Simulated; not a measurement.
**H₂Cl (doublet): inputs that go wrong at distance Cl1–H2 along a hydrogen transfer = 1.569 Å**

2 inputs are run for H₂Cl (doublet) as typed; the log has to tell whether the result can be used and what must change.

Program: an electronic-structure code, Gaussian basis. Level of theory: the settings change from run to run. These are calculated values, not measurements.

5 further runs of the same task are left out: 1 for a mislabelled method, 3 that didn't finish, 1 set aside as unsound or not needed.

### 1 What is computed

The geometry derives from fragments relaxed apart (PBE0/def2-TZVP) and kept rigid, so it is no stationary point. A hydrogen atom is moved between rigid fragments.

3 atoms, charge 0, spin multiplicity 2.

Atoms are counted from 1 here; the program's logs count them from 0.

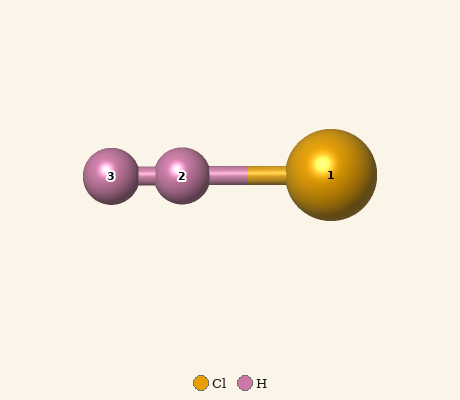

The geometry (chlorine amber, hydrogen pink); atoms are numbered from 1 in the order of the file.

### 2 Attempt 1

in.yaml reads:

```yaml
crystal:
  periodic: [false, false, false]
  atoms:
    - {symbol: Cl, position_ang: [0.000000, 0.000000, -1.294333]}
    - {symbol: H, position_ang: [0.000000, 0.000000, 0.274667]}
    - {symbol: H, position_ang: [0.000000, 0.000000, 1.019667]}
basis:
  gaussian: {orbitals: def2-SVP}
magnetization: {spin_polarized: false, initial_magnetization: 1}
hamiltonian: {xc: r2scan}
correlation: {method: sc_nevpt2, electrons: outside_noble_gas, active_space: {window: {electrons: 3, orbitals: 3}}}
scf: {lower_state_search: light}
```

On the command line:

```
$ dft run in.yaml --threads 1 --pin off --events-out ev --progress --plain --max-ram 2393MiB
```

Output:

```text
Error: invalid value for `correlation.active_space`: it starts from restricted Hartree–Fock orbitals; set hamiltonian.xc: hf without magnetization.spin_polarized
```

Run time: 0.03 s. Hardware: 1 thread of Arm Neoverse V1, shared host.

**Diagnosis.** The run was refused. An active space is asked on a functional's orbitals. Cure: start from Hartree-Fock.

### 3 Attempt 2

in.yaml reads:

```yaml
crystal:
  periodic: [false, false, false]
  atoms:
    - {symbol: Cl, position_ang: [0.000000, 0.000000, -1.294333]}
    - {symbol: H, position_ang: [0.000000, 0.000000, 0.274667]}
    - {symbol: H, position_ang: [0.000000, 0.000000, 1.019667]}
basis:
  gaussian: {orbitals: "6-31++G**", fitting: {mean_field: def2-universal-jkfit}}
magnetization: {spin_polarized: false, initial_magnetization: 2}
correlation: {method: mp2, electrons: valence}
```

Launched as before.

Output:

```text
Error: a molecule whose nuclei and cores have a total charge of 19 cannot have a net charge of 0 together with 2 unpaired electrons
```

Run time: 0.03 s. Hardware: 1 thread of Arm Neoverse V1, shared host.

**Diagnosis.** The run was refused. The number of unpaired electrons doesn't fit the electron count. Fix: make charge and initial_magnetization agree.

### 4 How the runs ended

```csv
attempt,level,ended,cause,time
1,"NEVPT2(3,3)/def2-SVP",refused,an active space is asked on a functional's orbitals,0.03 s
2,MP2 on ROHF/6-31++G**,refused,the number of unpaired electrons doesn't fit the electron count,0.03 s
```

2 refused.
